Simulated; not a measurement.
# Geometry relaxation, with input and output: Sr3C (part 1 of 2)

Sr3C (8 atoms in the cell), computed with DFT PBE, scalar-relativistic, plane waves, PAW, no spin polarisation.

The structure was built on a prototype by a generator; it need not be a known phase. It belongs to a series of runs on one base structure; here: random cell with space group P-31m (No. 162). Figures and captions count atoms from 1; the log counts them from 0 in places.

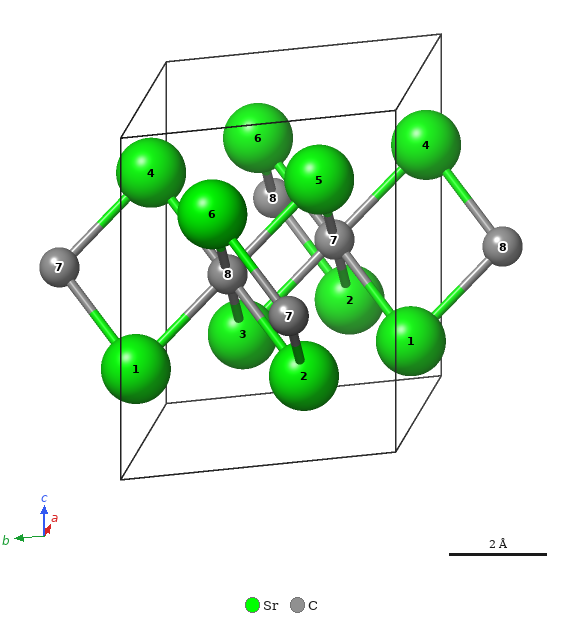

Fig. 1: The input geometry (ball-and-stick view of the cell of the calculation, seen at an oblique angle; bonded neighbours outside the cell are drawn too; atoms are numbered from 1 in the order of the input). Near neighbours in the crystal (not all of them lie inside the picture): Sr has 2 C at 2.75 Å; C has 6 Sr at 2.75 Å.

Key numbers

- outcome: converged
- space group (tolerance 0.01 Å): P-31m (162)
- electrons treated: 68
- free energy: −21764.6410 eV
- Fermi energy: 5.493 eV
- gap on the k-point mesh: none (metallic)
- pressure: 0.04 GPa
- final volume: 311.98 Å³
- largest force (length of the vector) at the end: 0.007 eV/Å
- final cell: a = 7.113 Å, b = 7.113 Å, c = 7.120 Å, α = 90.00°, β = 90.00°, γ = 120.00°
- hardware: 1 thread of Intel Xeon (Sapphire Rapids), 176 GiB of memory available, shared host
- wall time: 54 s
- peak memory: 0.55 GiB

Input file
```yaml
crystal:
  lattice:
    - [6.1208187018, 0.0, 0.0]
    - [-3.0604093509, 5.3007844877, 0.0]
    - [0.0, 0.0, 7.3537568608]
  atoms:
    - { symbol: Sr, position: [0.3333333333, 0.0, 0.25] }
    - { symbol: Sr, position: [0.0, 0.3333333333, 0.25] }
    - { symbol: Sr, position: [0.6666666667, 0.6666666667, 0.25] }
    - { symbol: Sr, position: [0.6666666667, 0.0, 0.75] }
    - { symbol: Sr, position: [0.3333333333, 0.3333333333, 0.75] }
    - { symbol: Sr, position: [0.0, 0.6666666667, 0.75] }
    - { symbol: C, position: [0.6666666667, 0.3333333333, 0.5] }
    - { symbol: C, position: [0.3333333333, 0.6666666667, 0.5] }
basis:
  ecutwfc: 420
kpoints:
  mp_grid: { grid: [3, 3, 4] }
hamiltonian:
  xc: pbe
scf:
  occupations: { method: gaussian, width: 0.1 }
  lower_state_search: "off"
output:
  forces: true
  stress: true
  eigenvalues: true
relax:
  adjacent_minimum: "off"
  f_tol: 0.04
  max_steps: 70
  cell: { stress_tol: 0.4 }
```

Launched with:
```bash
dft run input.yaml --threads 1 --pin off --max-ram 2560MiB --backend cpu --events-out ev --progress --plain --runs-dir out
```

Output
```
Engine: dft, x86_64-unknown-linux-gnu
Pseudopotentials: kind: paw
Pseudopotential: Sr, paw, valence charge 10, recommended cutoff 420 eV (normal), Sr.paw
Pseudopotential: C, paw, valence charge 4, recommended cutoff 420 eV (normal), C.paw
Functional definition: PBE
  parameter kappa = 0.804
  parameter beta = 0.06672455060314922
  exchange = pbe_x(kappa = kappa, mu = beta*pi^2/3)
  correlation = pbe_c(beta = beta)
Crystal: 8 atoms, lattice volume = 238.594 Å³
Basis set: ecut = 420 eV, 4651 PW (Γ), exchange–correlation on 90×90×100 points (8 copies of the dense FFT grid, shifted against one another)
Bands: 42, of which v1, the nominal top of the filled ones, is band 34 counted from 1 (33 counted from 0)
Symmetry: 12 space group operations
Space group: P-31m (ITA 162), of the structure as read, at distance tolerance 6.2e-5 Å
k-points: 10 of 36
Non-local potential: Sr, projectors of the file, l = 0: 3, l = 1: 2, l = 2: 2
Non-local potential: C, projectors of the file, l = 0: 2, l = 1: 2, l = 2: 1
PAW form: soft (Blöchl's): semilocal exchange-correlation on the pseudo side does not see the compensation charge
PAW one-centre angular grid: Sr, 110 points (default); XC on 64 Gauss nodes
PAW one-centre angular grid: C, 110 points (default); XC on 64 Gauss nodes
Initial density: superposition of atomic densities (neutral atoms: chi_scale 0, normalization atom), corrected by the library's trained network
Initial wavefunctions: pseudopotential atomic-orbital guess
Functional: x = pbe(κ = 0.804, μ = 0.2195149727645171), c = pbe(β = 0.06672455060314922)
SCF iter   1: F=—  HF=-21761.384224 eV  |F-HF|=—  |Δ(HF+E_count)|=         —  Δρ=2.48e-3  dr2=5.44e-2  ethr=1.77e-3  ⟨swp⟩=11.3  Hψ=2397  notcnv=0
preconditioner: auto → Kerker (q_TF=auto, 2.213 Å⁻¹)  [metal: Δε(μ)=0.035 eV  Ē_g=3.593 eV  σ=0.100 eV  W_gap=0.19  n_scr=40 (ndim 8)  ℏωp=10.8 eV  f_vac=0.000  D(μ)=10.88/eV (n_scr^D=96)]
SCF iter   2: F=—  HF=-21761.384023 eV  |F-HF|=—  |Δ(HF+E_count)|=   2.01e-4  Δρ=1.38e-3  dr2=1.46e-2  ethr=8.00e-5  ⟨swp⟩=1.6  Hψ=538  notcnv=0  defer=1
SCF iter   3: F=—  HF=-21761.384440 eV  |F-HF|=—  |Δ(HF+E_count)|=   4.17e-4  Δρ=4.19e-4  dr2=1.02e-3  ethr=2.14e-5  ⟨swp⟩=2.8  Hψ=706  notcnv=0  defer=1
SCF iter   4: F=—  HF=-21761.384425 eV  |F-HF|=—  |Δ(HF+E_count)|=   1.46e-5  Δρ=9.83e-5  dr2=3.83e-5  ethr=1.50e-6  ⟨swp⟩=2.0  Hψ=486  notcnv=0  defer=1
SCF iter   5: F=—  HF=-21761.384363 eV  |F-HF|=—  |Δ(HF+E_count)|=   6.21e-5  Δρ=3.49e-5  dr2=4.52e-6  ethr=5.64e-8  ⟨swp⟩=2.0  Hψ=511  notcnv=0  defer=1
SCF iter   6: F=—  HF=-21761.384364 eV  |F-HF|=—  |Δ(HF+E_count)|=   7.93e-7  Δρ=8.03e-6  dr2=3.53e-7  ethr=6.65e-9  ⟨swp⟩=2.4  Hψ=611  notcnv=0  defer=1
SCF iter   7: F=-21761.384364 eV  HF=-21761.384364 eV  |F-HF|=5.55e-9  |Δ(HF+E_count)|=   2.20e-8  Δρ=2.32e-6  dr2=1.58e-8  ethr=1.47e-10  ⟨swp⟩=11.1  Hψ=2020  notcnv=0
SCF 1 converged in 7 iterations: F = -21761.384364 eV  dr2 = 1.58e-8
  greatest PAW one-centre occupation: 0.988 electrons in one spin orbital (limit 2), on the Sr atom at site 5 (counted from 0), in its partial waves of l = 0
relax step   1: F+E_penalty+E_count = -21761.38436415 eV  Δ(F+E_penalty+E_count) = +0.000e0 eV  max|allowed force component| = 1.077e0 eV/Å  Δτ_max = 0.0000 Å  P = +3.728 GPa  Ω = 238.594 Å³  (7 SCF iters, dr2 threshold 1.00e-7 eV, accepted)
Crystal: 8 atoms, lattice volume = 256.100 Å³
Basis set: ecut = 420 eV, 4979 PW (Γ), exchange–correlation on 90×90×100 points (8 copies of the dense FFT grid, shifted against one another)
Initial density: handed on by an earlier stage of this run
Initial wavefunctions: those handed on with the density
SCF iter   1: F=—  HF=-21764.911785 eV  |F-HF|=—  |Δ(HF+E_count)|=         —  Δρ=3.30e-2  dr2=1.10e1  ethr=3.10e-3  ⟨swp⟩=10.3  Hψ=2099  notcnv=0
preconditioner: auto → Kerker (q_TF=auto, 2.187 Å⁻¹)  [metal: Δε(μ)=0.046 eV  Ē_g=4.196 eV  σ=0.100 eV  W_gap=0.24  n_scr=52 (ndim 8)  ℏωp=10.4 eV  f_vac=0.000  D(μ)=4.83/eV (n_scr^D=22)]
SCF iter   2: F=—  HF=-21763.665945 eV  |F-HF|=—  |Δ(HF+E_count)|=    1.25e0  Δρ=1.21e-2  dr2=1.03e0  ethr=3.10e-3  ⟨swp⟩=3.0  Hψ=726  notcnv=0  defer=14
SCF iter   3: F=—  HF=-21763.532416 eV  |F-HF|=—  |Δ(HF+E_count)|=   1.34e-1  Δρ=6.25e-3  dr2=4.51e-1  ethr=1.52e-3  ⟨swp⟩=1.0  Hψ=415  notcnv=0  defer=14
SCF iter   4: F=—  HF=-21763.439400 eV  |F-HF|=—  |Δ(HF+E_count)|=   9.30e-2  Δρ=4.24e-3  dr2=9.40e-2  ethr=6.63e-4  ⟨swp⟩=3.0  Hψ=580  notcnv=0  defer=14
SCF iter   5: F=—  HF=-21763.433674 eV  |F-HF|=—  |Δ(HF+E_count)|=   5.73e-3  Δρ=2.32e-3  dr2=5.68e-2  ethr=1.38e-4  ⟨swp⟩=2.0  Hψ=575  notcnv=0  defer=14
SCF iter   6: F=—  HF=-21763.431474 eV  |F-HF|=—  |Δ(HF+E_count)|=   2.20e-3  Δρ=2.02e-3  dr2=3.50e-2  ethr=8.35e-5  ⟨swp⟩=1.0  Hψ=433  notcnv=0  defer=14
SCF iter   7: F=—  HF=-21763.428746 eV  |F-HF|=—  |Δ(HF+E_count)|=   2.73e-3  Δρ=4.66e-4  dr2=2.27e-3  ethr=5.15e-5  ⟨swp⟩=1.2  Hψ=410  notcnv=0  defer=14
SCF iter   8: F=—  HF=-21763.428447 eV  |F-HF|=—  |Δ(HF+E_count)|=   2.98e-4  Δρ=3.24e-4  dr2=7.10e-4  ethr=3.34e-6  ⟨swp⟩=2.0  Hψ=499  notcnv=0  defer=14
SCF iter   9: F=—  HF=-21763.428321 eV  |F-HF|=—  |Δ(HF+E_count)|=   1.27e-4  Δρ=1.11e-4  dr2=7.48e-5  ethr=1.04e-6  ⟨swp⟩=2.0  Hψ=513  notcnv=0  defer=14
SCF iter  10: F=—  HF=-21763.428315 eV  |F-HF|=—  |Δ(HF+E_count)|=   5.55e-6  Δρ=4.18e-5  dr2=9.41e-6  ethr=1.10e-7  ⟨swp⟩=1.9  Hψ=433  notcnv=0  defer=14
SCF iter  11: F=—  HF=-21763.428314 eV  |F-HF|=—  |Δ(HF+E_count)|=   1.41e-6  Δρ=1.37e-5  dr2=8.20e-7  ethr=1.38e-8  ⟨swp⟩=1.9  Hψ=435  notcnv=0  defer=14
SCF iter  12: F=-21763.428313 eV  HF=-21763.428314 eV  |F-HF|=1.34e-7  |Δ(HF+E_count)|=   1.05e-7  Δρ=6.53e-6  dr2=1.62e-7  ethr=1.18e-9  ⟨swp⟩=12.5  Hψ=1671  notcnv=0
SCF 2 converged in 12 iterations: F = -21763.428313 eV  dr2 = 1.62e-7
  greatest PAW one-centre occupation: 0.988 electrons in one spin orbital (limit 2), on the Sr atom at site 3 (counted from 0), in its partial waves of l = 0
relax step   2: F+E_penalty+E_count = -21763.42831343 eV  Δ(F+E_penalty+E_count) = -2.044e0 eV  max|allowed force component| = 4.783e-1 eV/Å  Δτ_max = 0.1743 Å  P = +3.151 GPa  Ω = 256.100 Å³  energy of the carried Pulay correction = -4.569e-3 eV  (12 SCF iters, dr2 threshold 8.00e-7 eV, accepted)
Crystal: 8 atoms, lattice volume = 276.334 Å³
Basis set: ecut = 420 eV, 5411 PW (Γ), exchange–correlation on 90×90×100 points (8 copies of the dense FFT grid, shifted against one another)
SCF iter   1: F=—  HF=-21764.698766 eV  |F-HF|=—  |Δ(HF+E_count)|=         —  Δρ=1.56e-2  dr2=2.79e0  ethr=3.10e-3  ⟨swp⟩=11.2  Hψ=2217  notcnv=0
preconditioner: auto → Kerker (q_TF=auto, 2.160 Å⁻¹)  [metal: Δε(μ)=0.056 eV  Ē_g=3.836 eV  σ=0.100 eV  W_gap=0.31  n_scr=52 (ndim 8)  ℏωp=10.0 eV  f_vac=0.000  D(μ)=5.42/eV (n_scr^D=28)]
SCF iter   2: F=—  HF=-21764.390739 eV  |F-HF|=—  |Δ(HF+E_count)|=   3.08e-1  Δρ=6.87e-3  dr2=5.75e-1  ethr=3.10e-3  ⟨swp⟩=2.1  Hψ=620  notcnv=0  defer=4
SCF iter   3: F=—  HF=-21764.312301 eV  |F-HF|=—  |Δ(HF+E_count)|=   7.84e-2  Δρ=3.27e-3  dr2=1.83e-1  ethr=8.46e-4  ⟨swp⟩=2.2  Hψ=470  notcnv=0  defer=11
SCF iter   4: F=—  HF=-21764.275989 eV  |F-HF|=—  |Δ(HF+E_count)|=   3.63e-2  Δρ=1.09e-3  dr2=5.52e-3  ethr=2.69e-4  ⟨swp⟩=2.1  Hψ=490  notcnv=0  defer=11
SCF iter   5: F=—  HF=-21764.274989 eV  |F-HF|=—  |Δ(HF+E_count)|=   1.00e-3  Δρ=5.95e-4  dr2=3.72e-3  ethr=8.12e-6  ⟨swp⟩=2.9  Hψ=799  notcnv=0  defer=11
SCF iter   6: F=—  HF=-21764.274494 eV  |F-HF|=—  |Δ(HF+E_count)|=   4.95e-4  Δρ=8.42e-5  dr2=2.48e-5  ethr=5.47e-6  ⟨swp⟩=2.0  Hψ=466  notcnv=0  defer=11
SCF iter   7: F=—  HF=-21764.274412 eV  |F-HF|=—  |Δ(HF+E_count)|=   8.21e-5  Δρ=3.59e-5  dr2=4.25e-6  ethr=3.65e-8  ⟨swp⟩=2.9  Hψ=805  notcnv=0  defer=12
SCF iter   8: F=—  HF=-21764.274412 eV  |F-HF|=—  |Δ(HF+E_count)|=   2.17e-7  Δρ=1.92e-5  dr2=3.05e-6  ethr=1.18e-9  ⟨swp⟩=12.7  Hψ=2195  notcnv=0
SCF iter   9: F=-21764.274411 eV  HF=-21764.274411 eV  |F-HF|=1.31e-7  |Δ(HF+E_count)|=   3.09e-7  Δρ=4.37e-6  dr2=1.80e-7  ethr=1.18e-9  ⟨swp⟩=3.8  Hψ=1557  notcnv=0
SCF 3 converged in 9 iterations: F = -21764.274411 eV  dr2 = 1.80e-7
relax step   3: F+E_penalty+E_count = -21764.27441123 eV  Δ(F+E_penalty+E_count) = -8.461e-1 eV  max|allowed force component| = 8.275e-2 eV/Å  Δτ_max = 0.1373 Å  P = +2.526 GPa  Ω = 276.334 Å³  energy of the carried Pulay correction = -9.464e-3 eV  (9 SCF iters, dr2 threshold 8.00e-7 eV, accepted)
Crystal: 8 atoms, lattice volume = 299.401 Å³
Basis set: ecut = 420 eV, 5825 PW (Γ), exchange–correlation on 90×90×100 points (8 copies of the dense FFT grid, shifted against one another)
iter 1 solved again at ethr=1.16e-4 eV; its pass at ethr=3.10e-3 eV (dr2=7.92e-2 eV) is discarded
SCF iter   1: F=—  HF=-21764.536079 eV  |F-HF|=—  |Δ(HF+E_count)|=         —  Δρ=4.66e-3  dr2=7.71e-2  ethr=1.16e-4  ⟨swp⟩=1.6  Hψ=2535  notcnv=0
preconditioner: auto → Kerker (q_TF=auto, 2.131 Å⁻¹)  [metal: Δε(μ)=0.070 eV  Ē_g=3.481 eV  σ=0.100 eV  W_gap=0.38  n_scr=58 (ndim 8)  ℏωp=9.6 eV  f_vac=0.000  D(μ)=9.02/eV (n_scr^D=70)]
SCF iter   2: F=—  HF=-21764.529429 eV  |F-HF|=—  |Δ(HF+E_count)|=   6.65e-3  Δρ=2.28e-3  dr2=1.52e-2  ethr=1.13e-4  ⟨swp⟩=2.0  Hψ=499  notcnv=0
SCF iter   3: F=—  HF=-21764.530217 eV  |F-HF|=—  |Δ(HF+E_count)|=   7.89e-4  Δρ=6.06e-4  dr2=1.79e-3  ethr=2.24e-5  ⟨swp⟩=2.0  Hψ=496  notcnv=0
SCF iter   4: F=—  HF=-21764.530725 eV  |F-HF|=—  |Δ(HF+E_count)|=   5.08e-4  Δρ=1.59e-4  dr2=1.97e-4  ethr=2.63e-6  ⟨swp⟩=2.2  Hψ=570  notcnv=0
SCF iter   5: F=—  HF=-21764.530653 eV  |F-HF|=—  |Δ(HF+E_count)|=   7.18e-5  Δρ=4.69e-5  dr2=1.90e-5  ethr=2.90e-7  ⟨swp⟩=3.0  Hψ=765  notcnv=0
SCF iter   6: F=-21764.530652 eV  HF=-21764.530652 eV  |F-HF|=2.30e-8  |Δ(HF+E_count)|=   8.86e-7  Δρ=9.05e-6  dr2=4.44e-7  ethr=1.18e-9  ⟨swp⟩=6.4  Hψ=2115  notcnv=0
SCF 4 converged in 6 iterations: F = -21764.530652 eV  dr2 = 4.44e-7
relax step   4: F+E_penalty+E_count = -21764.53065236 eV  Δ(F+E_penalty+E_count) = -2.562e-1 eV  max|allowed force component| = 1.026e-1 eV/Å  Δτ_max = 0.0593 Å  P = +0.845 GPa  Ω = 299.401 Å³  energy of the carried Pulay correction = -1.460e-2 eV  (6 SCF iters, dr2 threshold 8.00e-7 eV, accepted)
Crystal: 8 atoms, lattice volume = 307.173 Å³
Basis set: ecut = 420 eV, 6041 PW (Γ), exchange–correlation on 90×90×100 points (8 copies of the dense FFT grid, shifted against one another)
iter 1 solved again at ethr=1.46e-4 eV; its pass at ethr=3.10e-3 eV (dr2=9.93e-2 eV) is discarded
SCF iter   1: F=—  HF=-21764.567571 eV  |F-HF|=—  |Δ(HF+E_count)|=         —  Δρ=3.31e-3  dr2=1.01e-1  ethr=1.46e-4  ⟨swp⟩=1.1  Hψ=2139  notcnv=0
preconditioner: auto → Kerker (q_TF=auto, 2.122 Å⁻¹)  [metal: Δε(μ)=0.052 eV  Ē_g=3.434 eV  σ=0.100 eV  W_gap=0.28  n_scr=58 (ndim 8)  ℏωp=9.5 eV  f_vac=0.000  D(μ)=9.92/eV (n_scr^D=70)]
SCF iter   2: F=—  HF=-21764.557409 eV  |F-HF|=—  |Δ(HF+E_count)|=   1.02e-2  Δρ=9.90e-4  dr2=1.39e-2  ethr=1.46e-4  ⟨swp⟩=2.0  Hψ=473  notcnv=0
SCF iter   3: F=—  HF=-21764.555873 eV  |F-HF|=—  |Δ(HF+E_count)|=   1.54e-3  Δρ=3.17e-4  dr2=1.83e-3  ethr=2.05e-5  ⟨swp⟩=2.0  Hψ=468  notcnv=0
SCF iter   4: F=—  HF=-21764.555694 eV  |F-HF|=—  |Δ(HF+E_count)|=   1.80e-4  Δρ=1.20e-4  dr2=9.75e-5  ethr=2.70e-6  ⟨swp⟩=2.0  Hψ=494  notcnv=0
SCF iter   5: F=—  HF=-21764.555586 eV  |F-HF|=—  |Δ(HF+E_count)|=   1.07e-4  Δρ=5.74e-5  dr2=2.26e-5  ethr=1.43e-7  ⟨swp⟩=2.0  Hψ=526  notcnv=0
SCF iter   6: F=—  HF=-21764.555584 eV  |F-HF|=—  |Δ(HF+E_count)|=   2.31e-6  Δρ=1.55e-5  dr2=1.29e-6  ethr=3.33e-8  ⟨swp⟩=2.0  Hψ=482  notcnv=0
SCF iter   7: F=-21764.555584 eV  HF=-21764.555584 eV  |F-HF|=1.75e-8  |Δ(HF+E_count)|=   8.64e-8  Δρ=3.22e-6  dr2=4.89e-8  ethr=1.18e-9  ⟨swp⟩=7.4  Hψ=1765  notcnv=0
SCF 5 converged in 7 iterations: F = -21764.555584 eV  dr2 = 4.89e-8
  greatest PAW one-centre occupation: 0.988 electrons in one spin orbital (limit 2), on the Sr atom at site 4 (counted from 0), in its partial waves of l = 0
relax step   5: F+E_penalty+E_count = -21764.55558405 eV  Δ(F+E_penalty+E_count) = -2.493e-2 eV  max|allowed force component| = 1.462e-2 eV/Å  Δτ_max = 0.0095 Å  P = +0.077 GPa  Ω = 307.173 Å³  energy of the carried Pulay correction = -1.624e-2 eV  (7 SCF iters, dr2 threshold 8.00e-7 eV, accepted)
Basis set: ecut = 420 eV, 6041 PW (Γ), exchange–correlation on 96×96×96 points (8 copies of the dense FFT grid, shifted against one another)
Initial wavefunctions: pseudopotential atomic-orbital guess (no wavefunctions were taken with the density)
iter 1 solved again at ethr=6.74e-6 eV; its pass at ethr=3.10e-3 eV (dr2=4.58e-3 eV) is discarded
SCF iter   1: F=—  HF=-21764.632700 eV  |F-HF|=—  |Δ(HF+E_count)|=         —  Δρ=9.70e-4  dr2=1.55e-3  ethr=6.74e-6  ⟨swp⟩=3.6  Hψ=3381  notcnv=0
preconditioner: auto → Kerker (q_TF=auto, 2.122 Å⁻¹)  [metal: Δε(μ)=0.089 eV  Ē_g=3.484 eV  σ=0.100 eV  W_gap=0.41  n_scr=58 (ndim 8)  ℏωp=9.5 eV  f_vac=0.000  D(μ)=9.86/eV (n_scr^D=70)]
SCF iter   2: F=—  HF=-21764.633417 eV  |F-HF|=—  |Δ(HF+E_count)|=   7.17e-4  Δρ=4.53e-4  dr2=1.20e-4  ethr=2.28e-6  ⟨swp⟩=2.0  Hψ=522  notcnv=0
SCF iter   3: F=—  HF=-21764.633782 eV  |F-HF|=—  |Δ(HF+E_count)|=   3.65e-4  Δρ=1.28e-4  dr2=1.03e-5  ethr=1.76e-7  ⟨swp⟩=2.0  Hψ=522  notcnv=0
SCF iter   4: F=—  HF=-21764.633802 eV  |F-HF|=—  |Δ(HF+E_count)|=   1.98e-5  Δρ=6.09e-6  dr2=9.88e-8  ethr=1.52e-8  ⟨swp⟩=2.0  Hψ=588  notcnv=0
SCF iter   5: F=—  HF=-21764.634157 eV  |F-HF|=—  |Δ(HF+E_count)|=   3.55e-4  Δρ=1.56e-6  dr2=2.38e-8  ethr=1.45e-10  ⟨swp⟩=2.7  Hψ=730  notcnv=0
SCF iter   6: F=-21764.634157 eV  HF=-21764.634157 eV  |F-HF|=6.55e-11  |Δ(HF+E_count)|=  2.80e-10  Δρ=4.27e-7  dr2=1.31e-9  ethr=7.53e-12  ⟨swp⟩=5.4  Hψ=1885  notcnv=0
SCF 6 converged in 6 iterations: F = -21764.634157 eV  dr2 = 1.31e-9
relax step   6: F+E_penalty+E_count = -21764.63415665 eV  Δ(F+E_penalty+E_count) = -7.857e-2 eV  max|allowed force component| = 1.471e-2 eV/Å  Δτ_max = 0.0000 Å  P = +0.319 GPa  Ω = 307.173 Å³  stress off target by 4.44e-1 GPa  SCF on the basis re-selected at this cell (its energy is not comparable with the rows above)  (6 SCF iters)
basis re-selected at this cell: Δ(F+E_penalty+E_count) = -7.857e-2 eV, ΔP = +0.242 GPa vs the last step (what re-selecting the basis moved, of the pressure what is left beyond the Pulay correction that the steps carried, after the strain that the cell walked since its last selection, with what the two solves' SCF thresholds leave and, on support functions, any second-order correction that the steps lacked; it is no measure of the basis error at this ecutwfc). The dense FFT grid was sized anew with the basis: this SCF ran on 48×48×48 points, the steps before it on 45×45×50, so part of this shift can come from that change (see relax.cell in the input reference). This SCF's stress stands 4.44e-1 GPa from its target on what of the cell is left free (relax.cell.stress_tol is 4.00e-1 GPa) and its largest allowed force component is 1.47e-2 eV/Å (relax.f_tol is 4.00e-2 eV/Å): not within both, so this SCF does not close the relaxation
Crystal: 8 atoms, lattice volume = 311.983 Å³
Basis set: ecut = 420 eV, 6113 PW (Γ), exchange–correlation on 96×96×96 points (8 copies of the dense FFT grid, shifted against one another)
iter 1 solved again at ethr=1.41e-5 eV; its pass at ethr=3.10e-3 eV (dr2=9.60e-3 eV) is discarded
SCF iter   1: F=—  HF=-21764.640767 eV  |F-HF|=—  |Δ(HF+E_count)|=         —  Δρ=1.16e-3  dr2=9.78e-3  ethr=1.41e-5  ⟨swp⟩=2.6  Hψ=2451  notcnv=0
preconditioner: auto → Kerker (q_TF=auto, 2.117 Å⁻¹)  [metal: Δε(μ)=0.104 eV  Ē_g=3.460 eV  σ=0.100 eV  W_gap=0.47  n_scr=58 (ndim 8)  ℏωp=9.4 eV  f_vac=0.000  D(μ)=9.66/eV (n_scr^D=70)]
SCF iter   2: F=—  HF=-21764.639711 eV  |F-HF|=—  |Δ(HF+E_count)|=   1.06e-3  Δρ=4.42e-4  dr2=1.34e-3  ethr=1.41e-5  ⟨swp⟩=2.0  Hψ=478  notcnv=0
SCF iter   3: F=—  HF=-21764.639584 eV  |F-HF|=—  |Δ(HF+E_count)|=   1.26e-4  Δρ=1.50e-4  dr2=1.72e-4  ethr=1.98e-6  ⟨swp⟩=1.7  Hψ=458  notcnv=0
SCF iter   4: F=—  HF=-21764.639933 eV  |F-HF|=—  |Δ(HF+E_count)|=   3.48e-4  Δρ=4.58e-5  dr2=1.85e-5  ethr=2.53e-7  ⟨swp⟩=2.0  Hψ=517  notcnv=0
SCF iter   5: F=—  HF=-21764.639933 eV  |F-HF|=—  |Δ(HF+E_count)|=   9.44e-8  Δρ=1.71e-5  dr2=2.28e-6  ethr=2.72e-8  ⟨swp⟩=2.0  Hψ=527  notcnv=0
SCF iter   6: F=-21764.639932 eV  HF=-21764.639932 eV  |F-HF|=7.69e-8  |Δ(HF+E_count)|=   3.43e-7  Δρ=4.41e-6  dr2=1.31e-7  ethr=7.25e-10  ⟨swp⟩=7.7  Hψ=1913  notcnv=0
SCF 7 converged in 6 iterations: F = -21764.639932 eV  dr2 = 1.31e-7
```
